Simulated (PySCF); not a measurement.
## Run report: Si5H9O, EPR calculation

The run: EPR calculation of Si5H9O, multiplicity 2, SMILES [O][SiH]1[SiH2][SiH2][SiH2][SiH2]1. Method and program: UKS BHandHLYP, IGLO-III on O Si, pcH-1 on H, non-relativistic, mean-field spin-orbit, GIAO (PySCF 2.14.0).

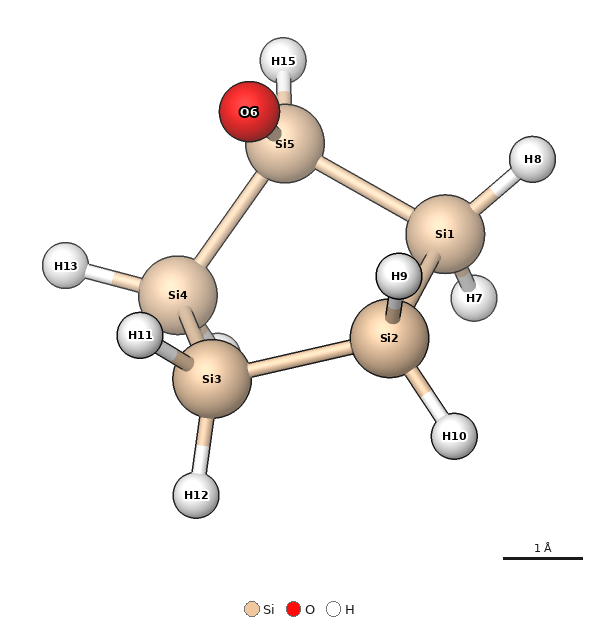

Fig. 1: The structure (ball-and-stick view, seen at a tilt; atoms are numbered from 1 in the order of the input). Bond lengths as drawn: H–Si 1.49 to 1.50 Å, O–Si 1.63 Å and Si–Si 2.35 to 2.38 Å.

Input file
```
{"job": {"kind": "epr", "xc": "BHandHLYP"}, "charge": 0, "multiplicity": 2}
Si    -1.396361     1.020921     1.014475
Si    -1.685163    -0.302409    -0.906171
Si     0.374351    -1.422612    -1.182346
Si     1.709409    -0.666604     0.596523
Si     0.895151     1.567583     0.714294
O      0.934182     1.954147    -0.871788
H     -1.566497     0.243531     2.282821
H     -2.245998     2.249686     1.061813
H     -1.981178     0.583554    -2.071216
H     -2.807470    -1.277010    -0.729427
H      1.028104    -1.051863    -2.472559
H      0.192055    -2.907504    -1.129519
H      3.181020    -0.692322     0.338432
H      1.412479    -1.367789     1.886119
H      1.539771     2.496473     1.694852
```

The first line tells a small driver script what to run in PySCF; the rest is the geometry in Å.

Run on 1 CPU thread, shared host.

Launch command:
```bash
OMP_NUM_THREADS=1 python <driver script> task.json out
```

What the program printed
```
UKS, coarse grid
  cycle   1  E = -1527.80460568  |g| = 7.41e-01
  cycle   2  E = -1525.99429261  |g| = 1.99e+00
  cycle   3  E = -1528.07135154  |g| = 9.02e-02
  cycle   4  E = -1528.07966582  |g| = 1.07e-01
  cycle   5  E = -1528.08586077  |g| = 7.61e-02
  cycle   6  E = -1528.09067894  |g| = 5.09e-02
  cycle   7  E = -1528.09474184  |g| = 9.10e-03
  cycle   8  E = -1528.09494145  |g| = 4.80e-03
  cycle   9  E = -1528.09499128  |g| = 2.75e-03
  cycle  10  E = -1528.09500528  |g| = 6.39e-04
  cycle  11  E = -1528.09500573  |g| = 2.94e-04
UKS, final grid
  cycle   1  E = -1528.09499218  |g| = 3.05e-04
  cycle   2  E = -1528.09499226  |g| = 4.18e-04
  cycle   3  E = -1528.09499236  |g| = 1.33e-04
  cycle   4  E = -1528.09499248  |g| = 1.19e-04
  cycle   5  E = -1528.09499265  |g| = 9.46e-05
  cycle   6  E = -1528.09499286  |g| = 6.39e-05
  cycle   7  E = -1528.09499297  |g| = 3.73e-05
  cycle   8  E = -1528.09499299  |g| = 2.18e-05
  cycle   9  E = -1528.09499299  |g| = 1.26e-05
E = -1528.09499299 Eh   <S^2> = 0.7670 (exact 0.7500)
g shifts (ppm)      1          2          3
  rmc          -275       -275       -275
  gc             -2         49         33
  oz_so         413      12393      30439
  total         137      12167      30198
hyperfine (MHz)  atom isotope    a_iso     a_fc   dipolar eigenvalues
    0  29Si     -80.30     -80.30    -28.70     13.76     14.94
    1  29Si       5.18       5.18     -0.65      0.24      0.41
    2  29Si       5.79       5.79     -0.70      0.26      0.45
    3  29Si     -90.26     -90.26    -32.39     15.53     16.86
    4  29Si      85.16      85.16     -3.95      1.10      2.85
    5   17O     -56.39     -56.39   -224.82    110.56    114.26
    6    1H      13.60      13.60     -2.10     -0.53      2.63
    7    1H       6.03       6.03     -2.04     -0.95      2.99
    8    1H       0.14       0.14     -1.59     -1.38      2.97
    9    1H      -0.65      -0.65     -0.69     -0.50      1.19
   10    1H       0.40       0.40     -1.65     -1.41      3.06
   11    1H      -0.86      -0.86     -0.73     -0.49      1.22
   12    1H       4.37       4.37     -2.21     -1.01      3.23
   13    1H      19.49      19.49     -2.32     -0.43      2.75
   14    1H     -11.03     -11.03     -2.57     -1.92      4.49
```

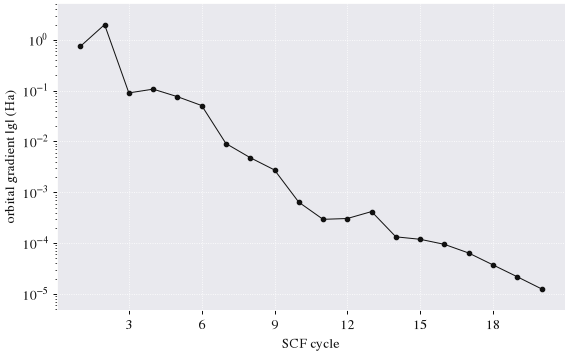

Fig. 2: Convergence of the self-consistent field: orbital gradient |g| against the SCF cycle. All cycles printed in the log are drawn one after another.

Results in brief

- outcome: converged
- total energy: −1528.094993 hartree
- ⟨S²⟩: 0.767
- isotropic g: 2.0165
- wall time: 2.8 min
- peak memory: 1.4 GiB

Remarks

Checks after the run noted: orbitally degenerate or nearly so: second-order g, spin-orbit hyperfine and D do not apply.

Hardware used: one thread of Arm Neoverse V1. The machine was shared with other jobs.
